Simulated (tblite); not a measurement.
## Geometry relaxation of C2H11NOSi4 (part 1 of 3)

C2H11NOSi4, computed with GFN2-xTB geometry optimisation, gas phase (tblite 0.8.0).

It belongs to a series of runs on one base structure; here: H on Si replaced by NHCHO.

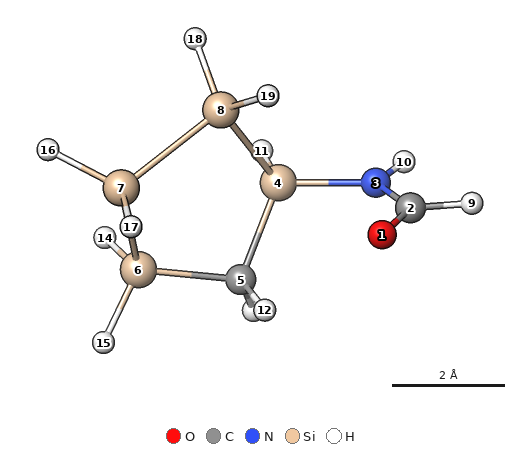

The starting structure (ball-and-stick view, seen at a tilt; atoms are numbered from 1 in the order of the input).

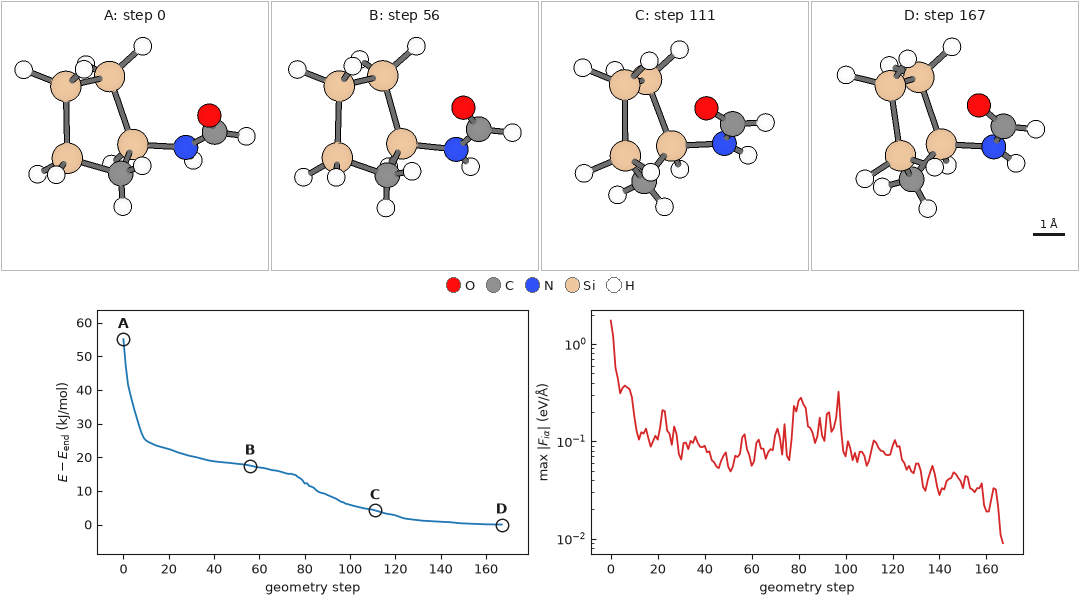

Frames of the relaxation (ball-and-stick view, seen at a tilt) above the curves, on which the letters mark them (steps are counted from 0).

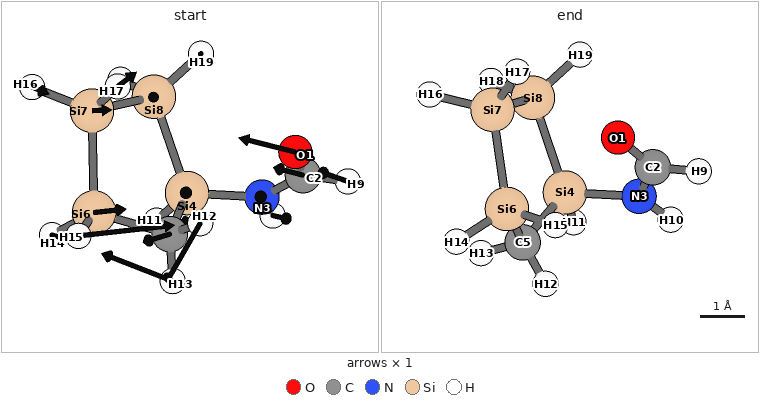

Before (left) and after (right) the relaxation, at one scale (ball-and-stick view, seen at a tilt). The black arrows give the displacements, at true length. Over 167 geometry steps the energy falls by 55.1 kJ/mol. Largest force component: 1.7 eV/Å at the start, 0.009 eV/Å at the end. The atom that moves furthest after the best rigid fit is H15 (2.23 Å). Largest moves by element: H 2.23 Å, O 1.37 Å, C 1.09 Å, Si 0.85 Å, N 0.44 Å. Among the contacts that change: C5–Si6 1.862 → 1.928 Å, Si4–C5 1.871 → 1.911 Å, N3–Si4 1.758 → 1.790 Å, Si7–H17 1.496 → 1.465 Å. Among the angles that change: Si8–Si4–H11 108.9° → 129.1°, Si4–C5–Si6 105.9° → 114.7°, N3–Si4–H11 105.8° → 97.3°. (Atoms are counted from 1 in the order of the input.)

The input and output of the run follow.

## Input
```
{"job": {"kind": "relax", "xc": "GFN2-xTB", "basis": "xTB"}, "charge": 0, "multiplicity": 1}
O      2.254000     0.495000     1.712300
C      2.863200     0.537900     0.651800
N      2.372900     0.347000    -0.593200
Si     0.665600     0.039800    -0.875600
C      0.125100    -1.544700    -0.040100
Si    -1.736000    -1.542800    -0.095400
Si    -2.419700     0.515100     0.757900
Si    -0.700200     1.791000    -0.136800
H      3.959500     0.723100     0.637400
H      2.956400     0.398900    -1.405900
H      0.517300    -0.097400    -2.339000
H      0.473900    -1.592400     0.989900
H      0.526300    -2.414500    -0.558600
H     -2.200400    -1.674700    -1.499000
H     -2.290500    -2.659300     0.703800
H     -3.766700     0.913200     0.268000
H     -2.381300     0.517700     2.253600
H     -1.171600     2.581800    -1.309900
H     -0.057500     2.674500     0.871300
```

The first line tells a small driver script what to run in tblite; the rest is the geometry in Å.

Run as:
```bash
OMP_NUM_THREADS=1 python <driver script> task.json out
```

## The program's output
```
step      E/eV     max force
  0    -646.62303    1.759
  1    -646.70285    1.472
  2    -646.76115    0.667
  3    -646.79162    0.463
  4    -646.81857    0.391
  5    -646.84414    0.437
  6    -646.86782    0.393
  7    -646.89119    0.376
  8    -646.91204    0.346
  9    -646.92719    0.286
 10    -646.93513    0.199
 11    -646.93944    0.175
 12    -646.94267    0.130
 13    -646.94600    0.154
 14    -646.94920    0.150
 15    -646.95168    0.144
 16    -646.95357    0.116
 17    -646.95533    0.100
 18    -646.95731    0.117
 19    -646.95937    0.134
 20    -646.96128    0.114
 21    -646.96332    0.162
 22    -646.96600    0.216
 23    -646.96900    0.204
 24    -646.97161    0.134
 25    -646.97364    0.124
 26    -646.97553    0.103
 27    -646.97774    0.152
 28    -646.98008    0.138
 29    -646.98190    0.106
 30    -646.98326    0.081
 31    -646.98461    0.103
 32    -646.98618    0.110
 33    -646.98806    0.087
 34    -646.99008    0.110
 35    -646.99202    0.108
 36    -646.99378    0.115
 37    -646.99541    0.098
 38    -646.99687    0.091
 39    -646.99812    0.099
 40    -646.99917    0.098
 41    -647.00000    0.081
 42    -647.00078    0.096
 43    -647.00158    0.073
 44    -647.00242    0.067
 45    -647.00288    0.060
 46    -647.00342    0.061
 47    -647.00403    0.069
 48    -647.00492    0.072
 49    -647.00591    0.083
 50    -647.00676    0.065
 51    -647.00737    0.057
 52    -647.00791    0.057
 53    -647.00861    0.081
 54    -647.00959    0.087
 55    -647.01085    0.088
 56    -647.01232    0.128
 57    -647.01397    0.143
 58    -647.01563    0.116
 59    -647.01694    0.077
 60    -647.01786    0.065
 61    -647.01872    0.070
 62    -647.01985    0.118
 63    -647.02138    0.152
 64    -647.02310    0.127
 65    -647.02518    0.098
 66    -647.02661    0.082
 67    -647.02731    0.092
 68    -647.02841    0.103
 69    -647.03026    0.113
 70    -647.03219    0.159
 71    -647.03455    0.170
 72    -647.03651    0.131
 73    -647.03790    0.074
 74    -647.03717    0.219
 75    -647.03989    0.092
 76    -647.04102    0.075
 77    -647.04758    0.134
 78    -647.05093    0.237
 79    -647.05708    0.238
 80    -647.06743    0.374
 81    -647.06637    0.303
 82    -647.07490    0.312
 83    -647.07722    0.288
 84    -647.08034    0.175
 85    -647.08741    0.155
 86    -647.09269    0.127
 87    -647.09553    0.117
 88    -647.09723    0.159
 89    -647.09911    0.205
 90    -647.10267    0.137
 91    -647.10559    0.130
 92    -647.10863    0.232
 93    -647.11109    0.233
 94    -647.11448    0.137
 95    -647.11922    0.155
 96    -647.12342    0.195
 97    -647.12516    0.405
 98    -647.12921    0.157
 99    -647.13100    0.088
100    -647.13317    0.096
101    -647.13509    0.116
102    -647.13681    0.107
103    -647.13842    0.097
104    -647.14036    0.084
105    -647.14218    0.078
106    -647.14359    0.085
107    -647.14465    0.087
108    -647.14553    0.076
109    -647.14675    0.071
110    -647.14802    0.090
111    -647.15004    0.085
112    -647.15210    0.114
113    -647.15402    0.128
114    -647.15622    0.108
115    -647.15850    0.087
116    -647.16016    0.083
117    -647.16134    0.078
118    -647.16251    0.073
119    -647.16370    0.098
120    -647.16539    0.118
121    -647.16764    0.123
122    -647.17033    0.110
123    -647.17292    0.109
124    -647.17486    0.082
125    -647.17605    0.087
126    -647.17683    0.072
127    -647.17754    0.065
128    -647.17835    0.065
129    -647.17944    0.063
130    -647.18032    0.074
131    -647.18124    0.065
132    -647.18191    0.053
133    -647.18233    0.040
134    -647.18263    0.032
135    -647.18299    0.043
136    -647.18344    0.053
137    -647.18396    0.058
138    -647.18444    0.056
139    -647.18485    0.046
140    -647.18519    0.028
141    -647.18548    0.038
142    -647.18574    0.044
143    -647.18603    0.049
144    -647.18644    0.051
145    -647.18702    0.052
146    -647.18780    0.066
147    -647.18867    0.062
148    -647.18942    0.050
149    -647.18993    0.049
150    -647.19028    0.041
151    -647.19059    0.045
152    -647.19090    0.043
153    -647.19121    0.037
154    -647.19155    0.039
155    -647.19188    0.036
156    -647.19223    0.043
157    -647.19252    0.036
158    -647.19276    0.041
159    -647.19293    0.029
160    -647.19305    0.030
161    -647.19314    0.025
162    -647.19324    0.029
163    -647.19337    0.040
164    -647.19353    0.039
165    -647.19368    0.026
166    -647.19377    0.016
167    -647.19381    0.009
```

## Trajectory as extended XYZ (Å, eV, eV/Å), 26 of the 168 frames kept, from step=0 to step=167
```
19
Properties=species:S:1:pos:R:3:forces:R:3 step=0 energy=-646.62303
O     2.2540    0.4950    1.7123    0.2750   0.0170  -1.7370
C     2.8632    0.5379    0.6518    0.0760  -0.1170   0.5290
N     2.3729    0.3470   -0.5932   -0.4180  -0.0960   0.6090
Si    0.6656    0.0398   -0.8756   -0.1980   0.9550  -0.0620
C     0.1251   -1.5447   -0.0401    0.5150  -0.4220  -0.0430
Si   -1.7360   -1.5428   -0.0954   -1.5680  -0.2120   0.3410
Si   -2.4197    0.5151    0.7579   -0.0550  -0.0170   0.1560
Si   -0.7002    1.7910   -0.1368    0.1970   0.1420   0.1640
H     3.9595    0.7231    0.6374   -0.0790   0.0380   0.0500
H     2.9564    0.3989   -1.4059    0.4660   0.1180   0.2330
H     0.5173   -0.0974   -2.3390    0.3160  -0.1210   0.0350
H     0.4739   -1.5924    0.9899    0.0340   0.0230  -0.0350
H     0.5263   -2.4145   -0.5586    0.0610  -0.0720   0.0740
H    -2.2004   -1.6747   -1.4990    0.1640  -0.1310   0.2160
H    -2.2905   -2.6593    0.7038    0.1720  -0.0370  -0.2670
H    -3.7667    0.9132    0.2680    0.2340  -0.0920   0.3230
H    -2.3813    0.5177    2.2536   -0.2510   0.0570  -0.4740
H    -1.1716    2.5818   -1.3099    0.2060   0.0030   0.3260
H    -0.0575    2.6745    0.8713   -0.1470  -0.0340  -0.4360
19
Properties=species:S:1:pos:R:3:forces:R:3 step=7 energy=-646.89119
O     2.1947    0.4981    1.6084    0.0440   0.0200  -0.0070
C     2.8806    0.5263    0.6135   -0.0110   0.0740   0.0150
N     2.3851    0.3406   -0.6150    0.2220   0.0090  -0.0070
Si    0.6497    0.0825   -0.8621    0.2260   0.1010  -0.0850
C     0.0785   -1.5416   -0.0602    0.2570   0.0400   0.0400
Si   -1.8206   -1.5746   -0.0446   -0.2050  -0.2510   0.0060
Si   -2.4117    0.5201    0.7515   -0.1810  -0.1700   0.1610
Si   -0.7040    1.8013   -0.1026    0.2920   0.0680  -0.0190
H     3.9830    0.7242    0.6393   -0.3570  -0.0980   0.0650
H     3.0467    0.4170   -1.3659   -0.0280  -0.0450  -0.2070
H     0.6215   -0.1136   -2.3212    0.1270   0.0000  -0.0580
H     0.4654   -1.5805    0.9531   -0.0470   0.0580   0.2280
H     0.5181   -2.4074   -0.5490   -0.1110  -0.0610  -0.1710
H    -2.1919   -1.7233   -1.4652   -0.0760  -0.0900   0.0750
H    -2.2975   -2.7629    0.6840    0.0570   0.0280  -0.1050
H    -3.7597    0.9128    0.3463   -0.1480   0.0580  -0.0170
H    -2.4593    0.5382    2.2138   -0.0640   0.0270   0.1160
H    -1.1301    2.6164   -1.2457   -0.0270   0.1200  -0.0590
H    -0.0583    2.7357    0.8142    0.0310   0.1140   0.0270
19
Properties=species:S:1:pos:R:3:forces:R:3 step=13 energy=-646.94600
O     2.1551    0.5072    1.5718   -0.0550   0.0230  -0.0620
C     2.8739    0.5295    0.5992    0.0220   0.0180   0.0180
N     2.4218    0.3397   -0.6419    0.0050   0.0060   0.0310
Si    0.6829    0.0968   -0.8734   -0.0360  -0.1240  -0.0300
C     0.0810   -1.5262   -0.0564    0.0130   0.0030  -0.0140
Si   -1.8349   -1.6019   -0.0291    0.0310  -0.0380  -0.0060
Si   -2.4300    0.5029    0.7690    0.0480   0.0970   0.0190
Si   -0.6737    1.8086   -0.0920   -0.0840  -0.0100   0.0640
H     3.9645    0.7128    0.6681   -0.0360  -0.0200   0.0580
H     3.0795    0.4103   -1.3982    0.0290  -0.0340  -0.0500
H     0.6988   -0.1186   -2.3345    0.0320   0.0130   0.0020
H     0.4503   -1.5674    0.9717   -0.0050  -0.0170  -0.1210
H     0.4867   -2.4016   -0.5716   -0.0300   0.1200   0.0910
H    -2.2197   -1.7730   -1.4429   -0.0590  -0.0370   0.0400
H    -2.2911   -2.8222    0.6640    0.0890   0.0890  -0.0450
H    -3.7847    0.9242    0.3715    0.0440  -0.0130  -0.0260
H    -2.5068    0.5507    2.2363   -0.0060  -0.0130   0.0130
H    -1.1161    2.6497   -1.2231   -0.0050  -0.0210   0.0090
H    -0.0473    2.7879    0.8040    0.0030  -0.0430   0.0070
19
Properties=species:S:1:pos:R:3:forces:R:3 step=20 energy=-646.96128
O     2.0996    0.5300    1.5368   -0.0820   0.0360  -0.0560
C     2.8567    0.5356    0.5918   -0.0060  -0.0370   0.0300
N     2.4372    0.3381   -0.6579   -0.0310   0.0040   0.0240
Si    0.6948    0.0999   -0.8866   -0.0550  -0.0120  -0.0340
C     0.0749   -1.5086   -0.0680    0.0670  -0.0250  -0.0210
Si   -1.8388   -1.5827   -0.0293    0.0870  -0.0420   0.0100
Si   -2.4208    0.5153    0.7907    0.0090   0.0020  -0.0210
Si   -0.6690    1.8010   -0.0796    0.0320   0.0180  -0.0200
H     3.9423    0.6974    0.7125    0.0450   0.0100  -0.0180
H     3.0972    0.3817   -1.4163    0.0470  -0.0150   0.0730
H     0.7402   -0.1160   -2.3467   -0.0260   0.0110  -0.0160
H     0.4529   -1.5604    0.9540   -0.0370   0.0570  -0.0020
H     0.4804   -2.3867   -0.5688   -0.0230  -0.0020  -0.0620
H    -2.2688   -1.8087   -1.4185   -0.0230   0.0410  -0.0420
H    -2.2382   -2.8144    0.6571   -0.0070  -0.0450   0.1040
H    -3.7669    0.9229    0.3594   -0.0020   0.0200  -0.0070
H    -2.5251    0.5465    2.2557   -0.0020  -0.0030   0.0140
H    -1.1194    2.6425   -1.2074   -0.0150  -0.0140   0.0090
H    -0.0389    2.7758    0.8136    0.0240  -0.0030   0.0350
19
Properties=species:S:1:pos:R:3:forces:R:3 step=27 energy=-646.97774
O     1.9948    0.5855    1.4837   -0.0010   0.0270   0.0870
C     2.8117    0.5408    0.5898   -0.0500  -0.0020   0.0030
N     2.4478    0.3297   -0.6713   -0.0260  -0.0350  -0.0200
Si    0.7015    0.1084   -0.9239   -0.0370   0.0740  -0.0420
C     0.0824   -1.4988   -0.1082   -0.0190   0.0100  -0.0160
Si   -1.8266   -1.5940   -0.0228    0.0060   0.1420   0.0550
Si   -2.3977    0.5147    0.8043   -0.0340  -0.0910  -0.0330
Si   -0.6482    1.7996   -0.0641    0.0380  -0.0250  -0.0600
H     3.8949    0.6701    0.7610    0.0020   0.0150   0.0590
H     3.1533    0.3289   -1.3876   -0.0040  -0.0290  -0.0330
H     0.7624   -0.1046   -2.3818   -0.0210   0.0140  -0.0410
H     0.4509   -1.5214    0.9180    0.0550  -0.0550  -0.0230
H     0.4828   -2.3806   -0.6042    0.0390  -0.0140  -0.0030
H    -2.3294   -1.8142   -1.3889    0.0180  -0.0220  -0.0050
H    -2.1670   -2.8104    0.7201   -0.0400  -0.0590   0.0450
H    -3.7325    0.9343    0.3414    0.0230   0.0060   0.0150
H    -2.5445    0.5388    2.2673    0.0150   0.0030  -0.0170
H    -1.1371    2.6301   -1.1870    0.0290   0.0200   0.0580
H    -0.0093    2.7522    0.8466    0.0070   0.0210  -0.0290
```

The GFN2-xTB geometry optimisation behind this (19 atoms in its input) took 2 s (wall time) on one thread of Arm Neoverse V1, with a peak memory of 0.18 GiB. The host was shared, so the time is rough.
